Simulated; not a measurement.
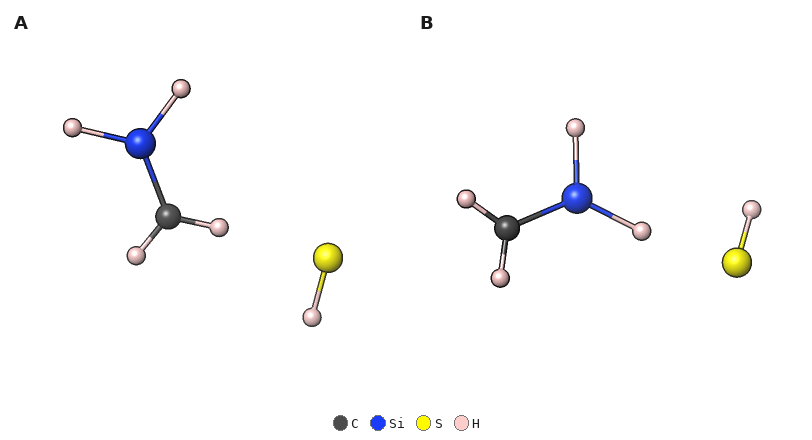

2 stationary structures of one formula. Charge −1, singlet. Geometries: PBE-D4/def2-SVPD. Electronic energies: PBE-D4/def2-SVPD, without zero-point energy. No frequency run is at hand to confirm each as a minimum.

> Which is lowest in energy, and by how much?

B is lowest (C1); A lies 3.7 kcal/mol above it.

Of two timed runs behind this (inputs of 8 atoms), the shorter needed 50 s of wall time and the longer 84 s, on 2 threads of Arm Neoverse V1. The hosts were shared, and the program was a development build.
